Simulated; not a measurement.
# Pb adsorbed on Ag: density of states

Pb on a (100) slab of Ag, 5 metal layers, one Pb atom per 2 × 2 cell, in a hollow between four metal atoms. Computed with PBE (a plane-wave cutoff of 420 eV and 6 × 6 × 1 k-points). Curves are smoothed (Gaussian, σ = 0.15 eV).

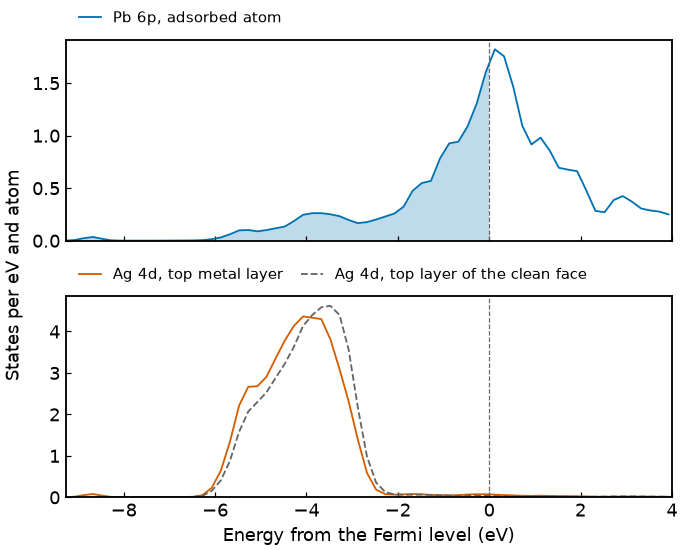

The filled Pb 6p states hold 2.4 electrons. Counted from −7.7 eV up, the filled Ag 4d states of the top metal layer are centred at −4.2 eV, against −4.0 eV without Pb. The work function is 3.91 eV, against 4.20 eV for the clean face.

Spin–orbit coupling is left out. It splits the 6p states of Pb by over 1 eV, so the real states there look different.

Wall times of the underlying runs (PBE, cutoff 420 eV), all on 1 × NVIDIA GB200 with 8 threads of Arm Neoverse V2, shared host:

| run | formula | atoms | k-mesh | wall time |
| --- | --- | --- | --- | --- |
| relaxation of atoms and DOS | Ag | 5 | 14×14×1 | 4.2 s |
| SCF, states at listed k-points and DOS | Ag20Pb | 21 | 6×6×1 | 7.6 s |
